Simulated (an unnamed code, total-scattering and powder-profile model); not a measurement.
# What does this PDF say?

The sample is crystalline TiCr3. G(r) = 4πr[ρ(r) − ρ₀] is calculated in real space: each pair gives a Gaussian of variance (Ui + Uj)(1 − δ₂/r² + Qbroad²r²) and weight bi bj/⟨b⟩², damped by exp(−(Qdamp r)²/2) and cut at Qmax. Settings: X-ray weights (bi = Z), Uiso Cr 0.0089, Ti 0.0089 Å², no Qmax cut, Qdamp 0.02 Å⁻¹, Qbroad 0.017 Å⁻¹, δ₂ 0 Å², r up to 8.0 Å.

r (Å), G (Å⁻²) and a bar from the least value:
```
     0.90      -0.90 ##########
     1.00      -0.99 ##########
     1.10      -1.09 ##########
     1.20      -1.19 ##########
     1.30      -1.29 #########
     1.40      -1.39 #########
     1.50      -1.49 #########
     1.60      -1.59 #########
     1.70      -1.69 #########
     1.80      -1.79 #########
     1.90      -1.89 ########
     2.00      -1.98 ########
     2.10      -2.02 ########
     2.20      -1.67 #########
     2.30      -0.13 ###########
     2.40       3.08 #################
     2.50       5.98 ######################
     2.60       5.76 #####################
     2.80       2.58 ################
     2.90       2.99 #################
     3.00       2.18 ###############
     3.10      -0.13 ###########
     3.20      -2.13 ########
     3.30      -3.05 #######
     3.40      -3.35 ######
     3.50      -3.47 ######
     3.60      -3.56 ######
     3.70      -3.59 ######
     3.80      -3.30 ######
     3.90      -2.03 ########
     4.00       0.68 #############
     4.10       3.33 #################
     4.20       3.18 #################
     4.30       0.31 ############
     4.40      -2.48 ########
     4.50      -3.54 ######
     4.60      -2.24 ########
     4.70       2.44 ################
     4.80       8.76 ##########################
     4.90      11.05 ##############################
     5.00       7.48 ########################
     5.10       2.30 ###############
     5.20      -1.49 #########
     5.30      -3.72 #####
     5.40      -4.82 ####
     5.50      -5.17 ###
     5.60      -4.94 ###
     5.70      -4.17 #####
     5.80      -3.32 ######
     5.90      -3.24 ######
     6.00      -3.93 #####
     6.10      -3.97 #####
     6.30       4.40 ###################
     6.40       9.74 ############################
     6.50      10.52 #############################
     6.60       6.46 ######################
     6.70       0.66 #############
     6.80      -3.60 ######
     6.90      -4.73 ####
     7.00      -2.70 #######
     7.10       0.69 #############
     7.20       1.97 ###############
     7.30       0.23 ############
     7.40      -0.80 ##########
     7.50       1.59 ##############
     7.60       4.16 ###################
     7.70       2.42 ################
     7.80      -2.28 ########
     7.90      -5.85 ##
     8.00      -6.99
```

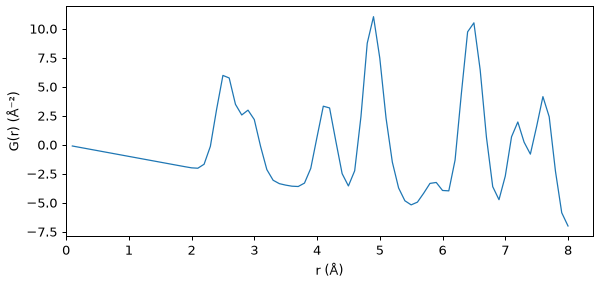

**Question.** Assign the peaks at low r and give the coordination.

| maximum (Å) | G (Å⁻²) | heaviest pairs near it |
| --- | --- | --- |
| 2.54 | 6.3 | Cr–Cr 2.473 to 2.542 Å, 5.3 per Cr on average; Cr–Ti 2.535 to 2.621 Å, 2.7 per Cr on average |
| 4.15 | 3.7 | Cr–Cr 4.139 to 4.194 Å, 7.3 per Cr on average; Cr–Ti 4.103 to 4.167 Å, 3.3 per Cr on average |

Weights bi bj/⟨b⟩² an atom pair: Cr–Cr 1.04, Cr–Ti 0.96, Ti–Ti 0.88.

Further pairs under 3.3 Å, not among the heaviest above: Cr–Ti 2.873 Å, 1.3 per Cr; Cr–Cr 2.929 Å, 2 per Cr; Ti–Ti 2.929 Å, 2 per Ti; Cr–Cr 3.001 Å, 2.7 per Cr.

Some elements scatter nearly alike (Cr and Ti), so their split among the neighbours comes from the model, not from G(r).

Below the shortest distance G follows −4πρ₀r with ρ₀ = 0.0792 Å⁻³, a slope of -0.995 Å⁻³.

The structure:

Space group Immm (no. 71), a = 2.9294 Å, b = 4.1388 Å, c = 8.3334 Å.

| site | atom | x | y | z |
| --- | --- | --- | --- | --- |
| 2b | Cr | 1/2 | 0 | 0 |
| 4i | Cr | 1/2 | 1/2 | 0.7392 |
| 2d | Ti | 0 | 1/2 | 0 |

A made-up structure: cell and coordinates come from a PBE relaxation of a made-up starting structure.

Run time: 1.9 min on 4 threads of AMD EPYC 7R13 (Zen 3), shared host (unnamed code, cell relaxation, PBE, spin-polarised, TiCr3, 4 atoms, k-mesh 11×11×11, cutoff 420 eV).

[Logs are printed without paths, hosts, clocks, repeated set-up lines and the standing remarks that a program may print on its own settings, such as how far it seeks lower states.]

[A formula made up here can match a known compound.]
